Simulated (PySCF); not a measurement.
C$_{2}$H$_{3}$ClSi: excited-state calculation

C$_{2}$H$_{3}$ClSi, SMILES ClC1=C[SiH2]1, computed with CIS/6-31G*, RHF (PySCF 2.14.0).

The geometry comes from this level: PBE0-D4/def2-TZVP.

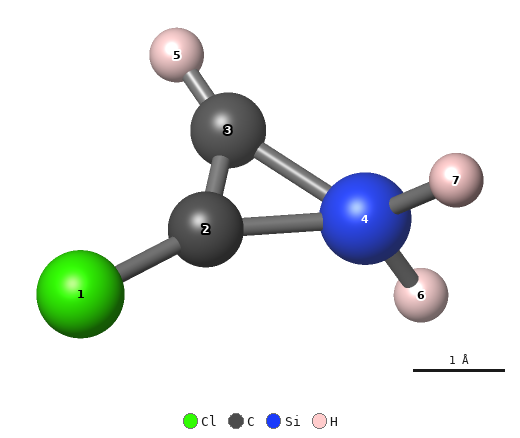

Fig. 1: The structure (ball-and-stick view, seen at a tilt; atoms are numbered from 1 in the order of the input).

### The input (job.py)
```python
# ClC1=C[SiH2]1
from pyscf import gto, scf, tdscf

molecule = gto.M(
    atom=[
    ('Cl', (-1.169200, -2.293300, 0.411500)),
    ('C', (-0.358000, -0.819900, 0.163200)),
    ('C', (0.836800, -0.330000, 0.466700)),
    ('Si', (-0.185900, 0.871600, -0.438900)),
    ('H', (1.727500, -0.673800, 0.975600)),
    ('H', (-0.837800, 2.011300, 0.248800)),
    ('H', (0.047800, 1.166200, -1.872600)),
],
    charge=0,
    max_memory=1860,
    basis='6-31g*',
    verbose=3,
    spin=0,
)

myscf = scf.RHF(molecule)
myscf.conv_tol = 1e-10
myscf.kernel()
if not myscf.converged:
    myscf = myscf.newton().run(myscf.mo_coeff, myscf.mo_occ)

e_final = myscf.e_tot
print('E = %.10f Eh' % e_final)

td = tdscf.TDA(myscf)
td.nstates = 8
td.kernel()
td.analyze()
roots = td.e * 27.211386
osc = td.oscillator_strength()
print('state   eV      nm      f')
for i, (w, f) in enumerate(zip(roots, osc), 1):
    print('%3d %9.4f %8.1f %9.5f' % (i, w, 1239.842 / w, f))
```

Machine: 1 thread of Arm Neoverse V2, 24 GiB of memory available, shared host.

Command:
```bash
OMP_NUM_THREADS=1 python job.py
```

### Output
```
converged SCF energy = -825.793751627766
E = -825.7937516278 Eh
Excitation energies (eV)
[6.80182073 7.15238508 7.4569612  7.71100821 8.0081987  8.72154815
 8.85027896 9.03033616]

** Singlet excitation energies and oscillator strengths **
state   eV      nm      f
  1    6.8018    182.3   0.00856
  2    7.1524    173.3   0.00478
  3    7.4570    166.3   0.08091
  4    7.7110    160.8   0.00013
  5    8.0082    154.8   0.48142
  6    8.7215    142.2   0.03087
  7    8.8503    140.1   0.13565
  8    9.0303    137.3   0.01527
```

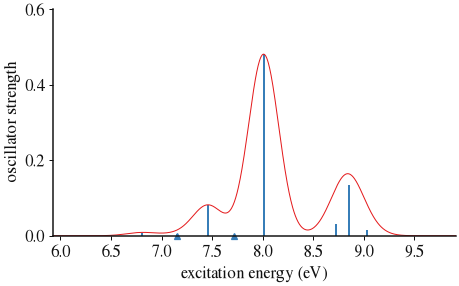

Fig. 2: Computed excitations as sticks (degenerate states added up, dark ones marked on the axis), with a Gaussian envelope of 0.35 eV full width at half maximum, scaled to the tallest. Of the 8 states the lowest lies at 6.80 eV (f = 0.009); the strongest line is at 8.01 eV, or 155 nm (f = 0.481).

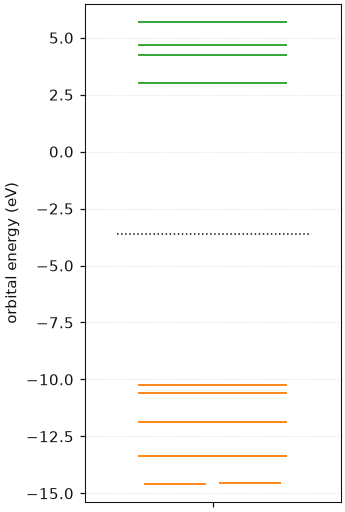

Fig. 3: Orbital energies near the frontier (SCF reference); the dotted line parts filled from empty levels, and levels within 0.02 eV of each other stand side by side. Highest filled −10.24 eV, lowest empty 3.00 eV, 13.24 eV apart.

### Summary

```csv
quantity,value
outcome,converged
total energy,−825.793752 hartree
basis functions,70
HOMO of the SCF reference,−10.24 eV
LUMO of the SCF reference,3.00 eV
lowest excitation,6.80 eV
wall time,4.8 s
peak memory,0.14 GiB
```
